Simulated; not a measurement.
## Electronic structure of BF2H5Si2 (SMILES B[SiH2][SiH](F)F) in real space

Input

```
crystal:
  periodic: [false, false, false]
  atoms:
    - {symbol: B, position_ang: [-0.532845, -1.569814, -1.097222]}
    - {symbol: F, position_ang: [3.370036, -3.000278, -1.707036]}
    - {symbol: F, position_ang: [1.716097, -2.864858, 0.295844]}
    - {symbol: Si, position_ang: [1.038464, -0.670998, -1.929127]}
    - {symbol: Si, position_ang: [2.605661, -1.958473, -0.729320]}
    - {symbol: H, position_ang: [-0.996477, -1.156803, -0.063506]}
    - {symbol: H, position_ang: [-0.969264, -2.592700, -1.563165]}
    - {symbol: H, position_ang: [1.258513, 0.765952, -1.578412]}
    - {symbol: H, position_ang: [1.277805, -0.897124, -3.386250]}
    - {symbol: H, position_ang: [3.635788, -1.256887, 0.080744]}
basis:
  gaussian:
    orbitals: def2-TZVPD
hamiltonian:
  xc: pbe0
output: {forces: true, orbitals: {seedname: orbitals}}
```

Launched as:

```sh
dft run input.yaml --threads 2 --pin off --max-ram 4350MiB --events-out events.jsonl --progress --plain --runs-dir runs
```

Geometry: r2SCAN-D4/def2-SVP.

Computed with isolated molecule in a Gaussian basis; Kohn-Sham density functional theory, functional PBE0.

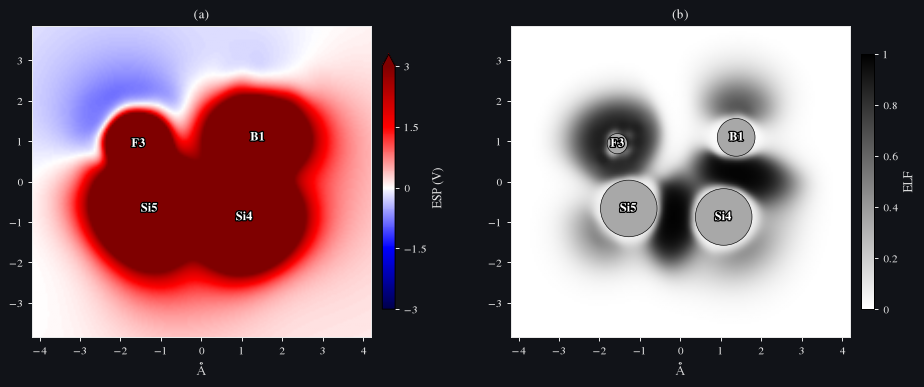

Figure 1. (a) molecular electrostatic potential; (b) electron localisation function on the plane of atoms B1, Si4 and Si5. Grey discs cover the atomic cores in the ELF map.

Question: Describe what can be read from this map.

Answer:
- Atoms in the plane: B, F and Si.
- Si–F (1.63 Å): the ELF peaks at about 0.85 in the valence shell of F, 0.6 Å from its nucleus, and is about 0.55 at the midpoint.
- Si–B (1.99 Å): the ELF peaks at about 1 between the atoms (localised, covalent bonding).
- Si–Si (2.36 Å): the ELF peaks at about 1 between the atoms: a shared electron pair.
- The ELF also peaks beside F3, away from the bonds: lone-pair regions.
- In this plane, outside the dense part of the molecule, the potential is most negative (−0.8 V) near F3.

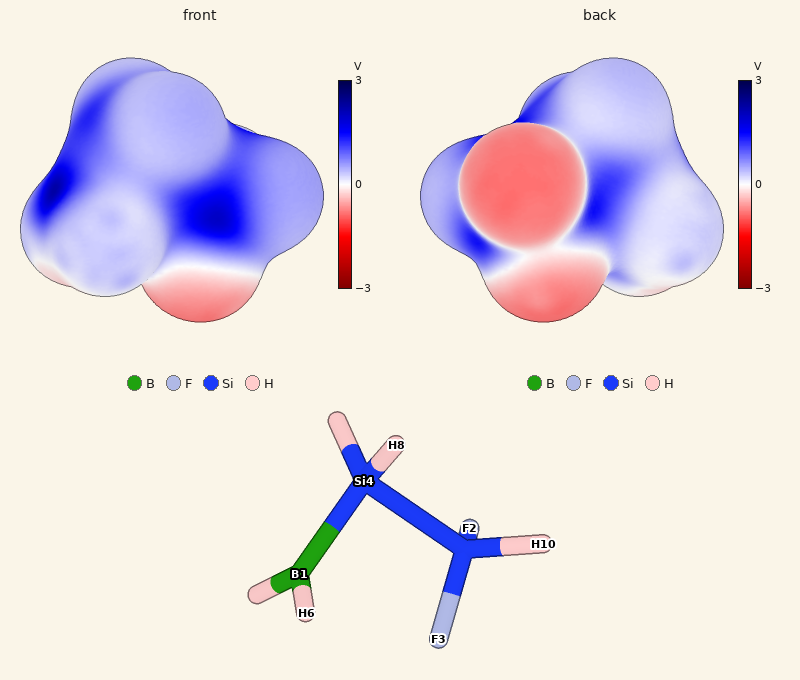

Figure 2. The electrostatic potential painted on the density surface at 0.002 e/bohr³, seen from the front and from behind; red is negative and blue positive. The bare structure is drawn below in the same view.

Question: Where is the surface potential most negative and most positive?

Answer: The most negative region (about −0.8 V, or −18 kcal/mol for a unit charge) lies over F2 and F3, the most positive (about +2.0 V, or +46 kcal/mol for a unit charge) over B1 and Si5.

Question: How polar is the molecule by this calculation?

Answer: Its dipole moment is 2.01 D.

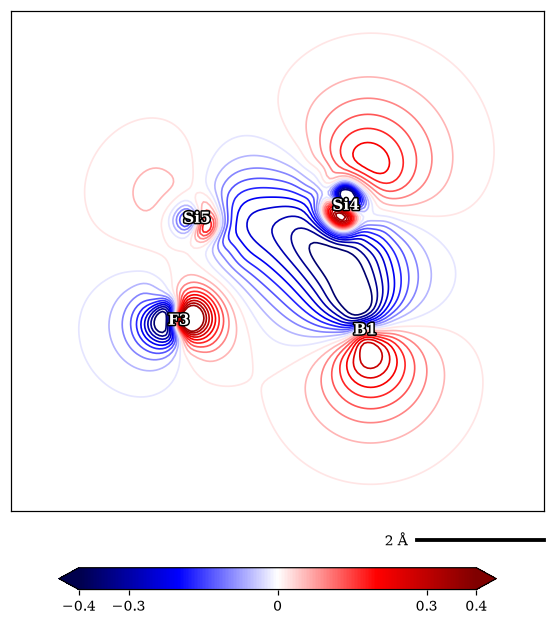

Figure 3. The HOMO−1 on the plane of atoms F3, Si5 and Si4 (values in Å⁻³ᐟ²; the overall sign is arbitrary).

Question: Where does this orbital lie, and at what energy?

Answer: It lies mainly on Si4 (about 35 %), B1 (about 20 %), Si5 (about 10 %), H9 (about 10 %) and H8 (about 10 %). Its energy is −9.33 eV.

The run behind this (10 atoms in its input) needed 5.1 s of wall time on 2 threads of Intel Xeon 6975P-C (Granite Rapids). The host was shared, so the time is rough. The program was a development build.
